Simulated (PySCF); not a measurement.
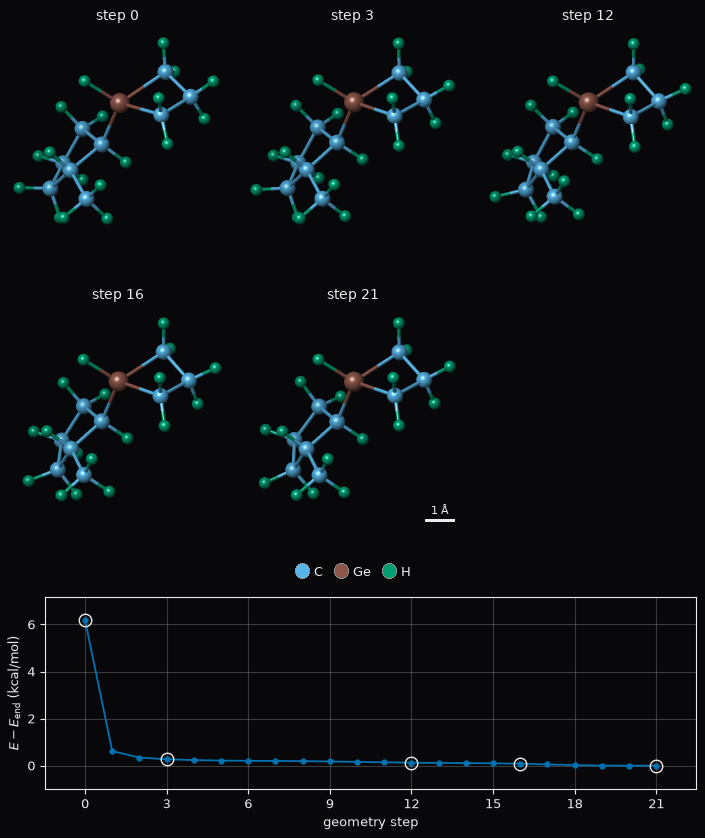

Frames of a relaxation of C₉H₁₈Ge, marked on the history of the run. The picture is a ball-and-stick view, seen from a free direction.

The start comes from GFN2-xTB. Its atoms were then displaced at random by about 0.01 Å.

The calculation used PBE0-D3(BJ)/def2-SVP geometry optimisation, gas phase (PySCF). 

Q: What happens along the run?

A: The atom that moves furthest after the best rigid fit is an H atom (0.68 Å). By element the largest moves are H 0.68 Å, C 0.30 Å, Ge 0.04 Å. Some distances before and after: C–Ge 2.016 → 1.959 Å, C–C 1.496 → 1.547 Å, C–H 1.068 → 1.101 Å, C–H 1.131 → 1.103 Å. Bond angles that change, for instance: H–C–H 110.1° → 106.7°, C–C–H 112.9° → 116.3°, H–C–H 110.7° → 107.6°. Among other motions, torsion angles change about C–C by about 30°, C–C by about 25°, C–C by about 25°. After 21 geometry steps the energy has fallen by 6.19 kcal/mol. From step 0 to 3: an H atom moves most (0.22 Å), energy −5.92 kcal/mol. From step 3 to 12: H atoms move most (0.30 Å), energy −0.14 kcal/mol. From step 12 to 16: an H atom moves most (0.25 Å), energy −0.04 kcal/mol. From step 16 to 21: an H atom moves most (0.21 Å), energy −0.08 kcal/mol.

| step | E − E(0), kcal/mol |
| --- | --- |
| 0 | 0.00 |
| 1 | -5.57 |
| 2 | -5.84 |
| 3 | -5.92 |
| 4 | -5.95 |
| 5 | -5.97 |
| 6 | -5.98 |
| 7 | -5.99 |
| 8 | -6.00 |
| 9 | -6.01 |
| 10 | -6.03 |
| 11 | -6.05 |
| 12 | -6.06 |
| 13 | -6.07 |
| 14 | -6.08 |
| 15 | -6.09 |
| 16 | -6.11 |
| 17 | -6.14 |
| 18 | -6.16 |
| 19 | -6.18 |
| 20 | -6.19 |
| 21 | -6.19 |

Run time: the PBE0-D3(BJ)/def2-SVP geometry optimisation behind this (28 atoms in its input) took 26 min on one thread of Intel Xeon at 2.7 GHz, with a peak memory of 1.2 GiB. The host was shared with other jobs, which can slow a run.
